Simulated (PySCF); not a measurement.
# C3H8ClNSi2: what the fields show

Input

```
{"job": {"kind": "nmr", "xc": "PBE0", "basis": "pcSseg-1"}, "charge": 0, "multiplicity": 1}
N      2.807144     0.321815    -0.684255
C      1.720914     0.167700    -1.007531
C      0.350602    -0.022432    -1.399600
C     -0.585311    -0.114749    -0.180576
Si    -0.174190    -1.646343     0.887565
Si    -0.604865     1.513543     0.813105
Cl    -1.093477     3.008294    -0.456247
H      0.294775    -0.938916    -1.997112
H      0.065315     0.817758    -2.042999
H     -1.594782    -0.265229    -0.580639
H      1.116078    -1.466900     1.543906
H     -0.134719    -2.810312    -0.003310
H     -1.244329    -1.805503     1.870828
H      0.707978     1.809003     1.371268
H     -1.635547     1.440262     1.843684
```

Run with:

```sh
OMP_NUM_THREADS=1 python probes_run.py task.json out
```

Geometry: GFN2-xTB.

These are results of PBE0/pcSseg-1, SCF density, gas phase, non-relativistic (PySCF), not measurements.

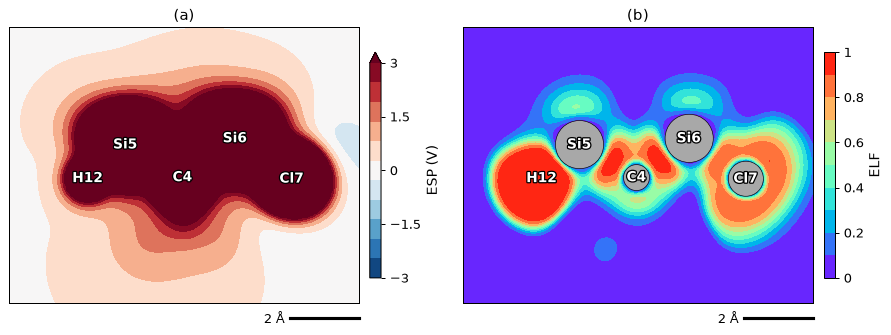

Figure 1. (a) electrostatic potential; (b) ELF on the plane of atoms C4, Si6 and Cl7. Grey discs cover the atomic cores in the ELF map.

What do the fields say about this system?

Answer. The plane passes through C, Si, Cl and H nuclei. C–Si (1.91 Å): the ELF peaks at about 0.95 between the atoms: localised, covalent bonding. Si–Cl (2.02 Å): the ELF peaks at about 0.90 between the atoms, as expected for a polar covalent bond. Si–H (1.47 Å): the ELF climbs to about 1 towards the hydrogen, as it does in any bond to H. The ELF also peaks beside Cl7, away from the bonds: lone-pair regions. In this plane, outside the dense part of the molecule, the potential is most negative (−0.4 V) near Cl7.

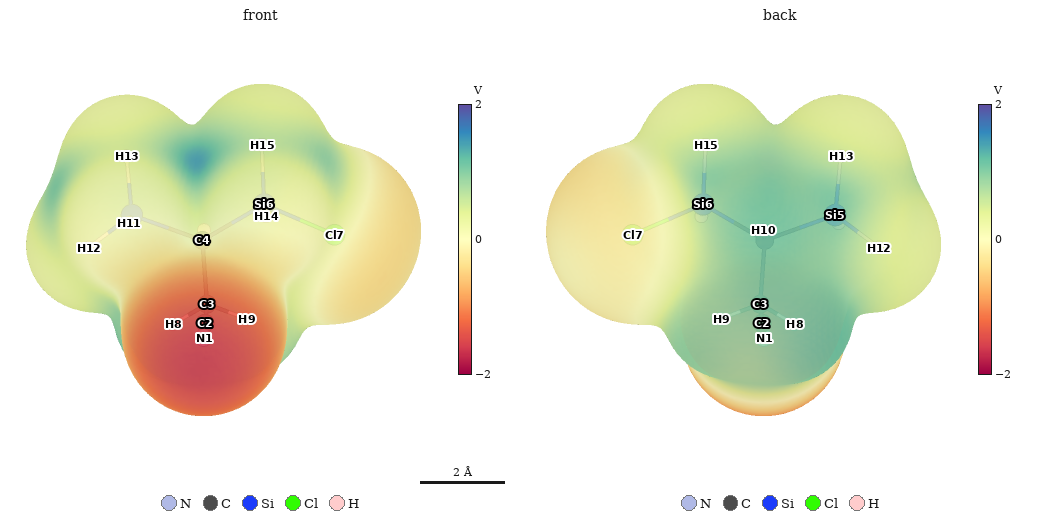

Figure 2. The electrostatic potential painted on the density surface at 0.001 e/bohr³, seen from the front and from behind; the colour scale runs from red (negative) to blue (positive).

Describe the electrostatic potential map.

Answer. The most negative region (about −1.6 V, or −37 kcal/mol for a unit charge) lies over N1, the most positive (about +1.3 V, or +30 kcal/mol for a unit charge) over Si5 and Si6. N1 is a likely acceptor of a hydrogen bond.

What dipole moment does the calculation give?

Answer. Its dipole moment is 3.68 D.

The PBE0/pcSseg-1 NMR shielding run behind this (15 atoms in its input) took 63 s of wall time on one thread of Arm Neoverse N1, with a peak memory of 0.83 GiB. The host was shared, so the time is rough.
